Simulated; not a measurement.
Two G0W0 runs on SnS2/SnS2/SnS2 (1T multilayer).

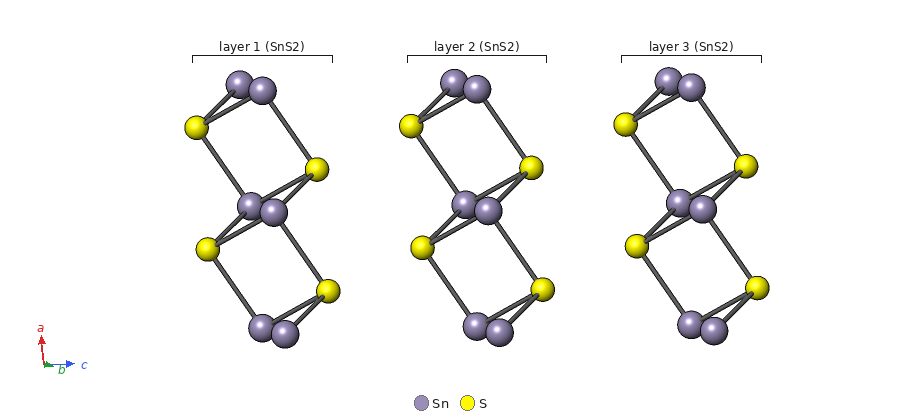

The structure (tin purple, sulfur yellow). 2×1×1 cells are drawn. Some periodic images of atoms are drawn too.

The cell holds 9 atoms: 3 Sn and 6 S. Cell: a = 3.669 Å, b = 3.669 Å, c = 52.400 Å, α = 90.0°, β = 90.0°, γ = 120.0°. Regions: layer 1 (SnS2), 3 atoms (1 Sn and 2 S); layer 2 (SnS2), 3 atoms (1 Sn and 2 S); layer 3 (SnS2), 3 atoms (1 Sn and 2 S). Vacuum lies along c.

```xyz
9
Lattice="3.6694 0.0000 0.0000 -1.8347 3.1778 0.0000 0.0000 0.0000 52.4000" Properties=species:S:1:pos:R:3
Sn    0.0000    0.0000   20.3813
S     0.0000    2.1185   21.8602
S     1.8347    1.0593   18.9000
Sn    0.0000    0.0000   26.2000
S     0.0000    2.1185   27.6780
S     1.8347    1.0593   24.7220
Sn    0.0000    0.0000   32.0187
S     0.0000    2.1185   33.5000
S     1.8347    1.0593   30.5398
```

The structure was relaxed with PBE-D3(BJ). The runs that relaxed it are not among those shown.

The first (start PBE, 6×6×1 mesh, 812 empty bands, screening to 70 eV, PAW set soft_1 files; 1 × NVIDIA H100 80GB HBM3 (shared by 6 runs) with 3 threads of AMD EPYC 7R13 (Zen 3), shared host) gave, on its mesh: starting gap 1.53 eV, G0W0 gap 2.43 eV, mean of 1 + 4πα/V (set by the cell height) 2.79, 70 s.

The second changes empty bands from 812 to 325 and screening cutoff (eV) from 70.0 to 38. What does it give?

It gave: starting gap 1.53 eV, G0W0 gap 2.44 eV, mean of 1 + 4πα/V (set by the cell height) 2.82, 30 s. The G0W0 gap moves by +0.01 eV, +0.00 eV from the start and +0.01 eV from the correction. Σc changes by +0.29 eV at the valence top and +0.30 eV at the conduction bottom, and Σx − Vxc between them by −0.0001 eV.

Limits: not at the basis limit; coarse mesh for a sheet; no spin-orbit coupling.

[Paths, hosts, dates, memory and timing lines, banners, echoed tables and standing remarks are left out of the program output.]

[Logs are printed without paths, hosts, clocks, repeated set-up lines and the standing remarks that a program may print on its own settings, such as how far it seeks lower states.]

[Runs of the session that timed out or met a known fault of the program may be left out.]

[Cells called generated may have been cut or substituted from an entry of the Crystallography Open Database or the Materials Project.]

[Hosts, paths, dates, database ids (printed as entryN), source tags and the programs' standing remarks are cut or masked in the printed files.]
